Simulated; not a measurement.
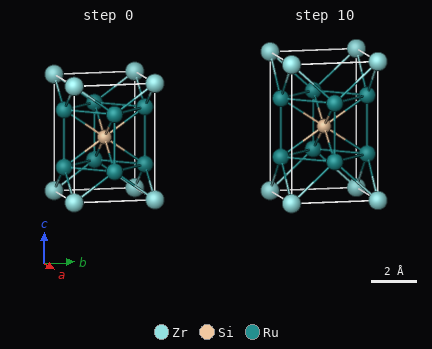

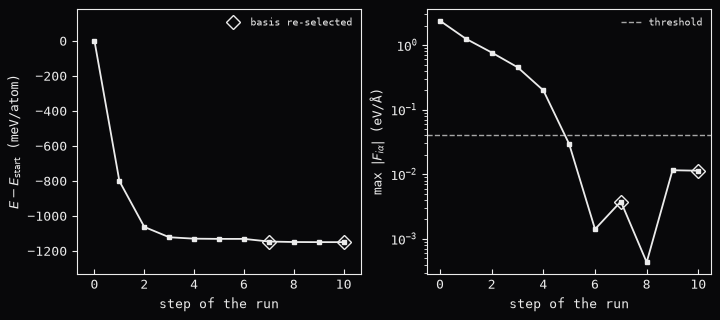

First and last geometry of a relaxation of crystalline ZrSiRu4 (a generated structure, set up in P4/mmm) (coarse preliminary run), with the history of the run. The picture is a ball-and-stick view of the cell of the calculation, seen slightly off an axis.

These are results of an electronic-structure code, DFT PBE, scalar-relativistic, plane waves, PAW, not measurements.

Input
```yaml
crystal:
  lattice:
    - [3.75542247, 0.0, 0.0]
    - [0.0, 3.75542247, 0.0]
    - [0.0, 0.0, 5.31740504]
  atoms:
    - { symbol: Zr, position: [0.0, 0.0, 0.0] }
    - { symbol: Si, position: [0.5, 0.5, 0.5] }
    - { symbol: Ru, position: [0.5, 0.0, 0.74581248] }
    - { symbol: Ru, position: [0.0, 0.5, 0.25418752] }
    - { symbol: Ru, position: [0.5, 0.0, 0.25418752] }
    - { symbol: Ru, position: [0.0, 0.5, 0.74581248] }
basis:
  ecutwfc: 420
kpoints:
  mp_grid: { grid: [4, 4, 4] }
hamiltonian:
  xc: pbe
scf:
  occupations: { method: gaussian, width: 0.1 }
  lower_state_search: "off"
output:
  forces: true
  stress: true
  eigenvalues: true
relax:
  adjacent_minimum: "off"
  f_tol: 0.04
  max_steps: 70
  cell: { stress_tol: 0.4 }
```

Launched with:
```bash
dft run input.yaml --threads 1 --pin off --max-ram 2560MiB --backend cpu --events-out ev --progress --plain --runs-dir out
```

Q: Read the history and describe the run.

A: It converged. The energy falls by 1149 meV per atom in 8 accepted moves (10 points after the start). The largest force component goes from 2.4 to 0.011 eV/Å. Pressure: 97.59 GPa at the start and 0.03 GPa at the end. At 2 points the geometry stayed and the basis and grid were re-selected for the new cell (energy shift of 15.1 meV per atom at most each time). The largest moves relative to the cell, 0.22 Å, are those of Ru3, Ru4, Ru5 and Ru6. Ru4 goes along +c. Si and Zr stay in place. Cell: a = b 3.755 → 4.017 Å (+7.0 %), c 5.317 → 6.344 Å (+19.3 %). Volume +36.5 %. Near-neighbour distances that change, for instance: Ru3–Ru5 2.703 → 3.669 Å, Zr1–Ru3 2.314 → 2.720 Å, Ru3–Ru6 2.655 → 2.841 Å, Si2–Ru3 2.288 → 2.413 Å. Near contacts open: Ru3–Ru5 (2.70 → 3.67 Å), Ru4–Ru6 (2.70 → 3.67 Å). The space group stays P4/mmm (No. 123). Cost: 40 s on 1 thread of Intel(R) Xeon(R) Platinum 8488C (Sapphire Rapids), on a shared host, peak memory 0.49 GiB.

Limits of the set-up: the k-point mesh may be coarse for a cell with partly filled bands.
